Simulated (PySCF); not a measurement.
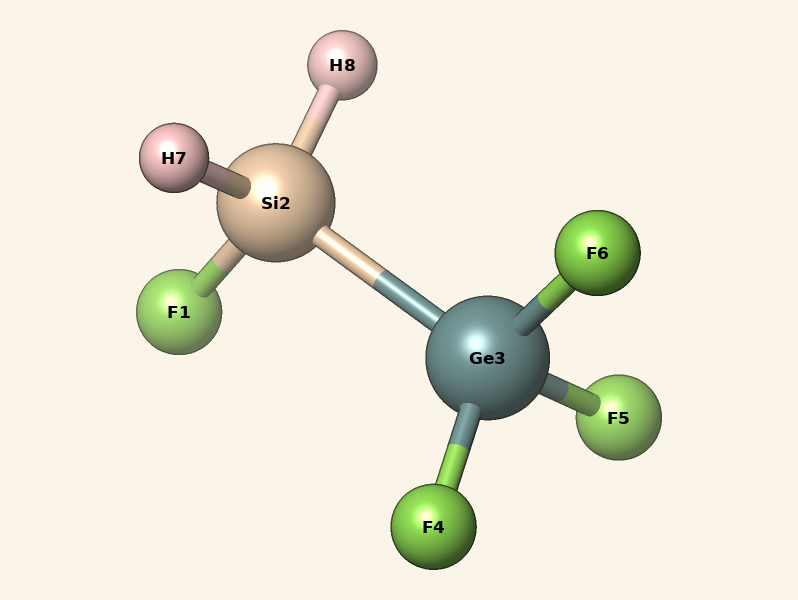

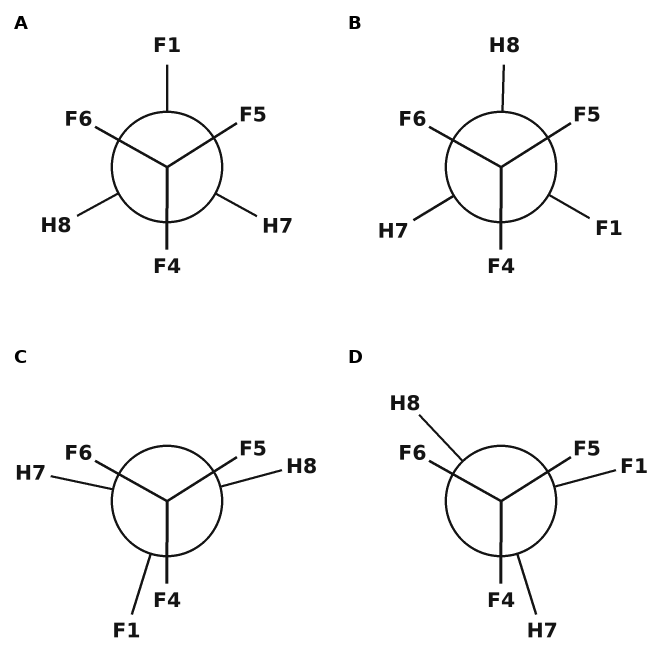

Distant atoms are faded towards the background colour. Bonds that would overlap in a projection are set slightly apart. The computed structure is the end point of a PBE0-D3(BJ)/def2-SVP optimisation. No frequency run is at hand to confirm it as a minimum.

Question: Which Newman projection shows the view along Ge3–Si2, with Ge3 in front?

Answer: B. The torsion angle F4–Ge3–Si2–F1 is −60°, synclinal (gauche).

The PBE0-D3(BJ)/def2-SVP geometry optimisation behind this (8 atoms in its input) took 50 s on one thread of Arm Neoverse V1, with a peak memory of 0.49 GiB. The host was shared with other jobs.
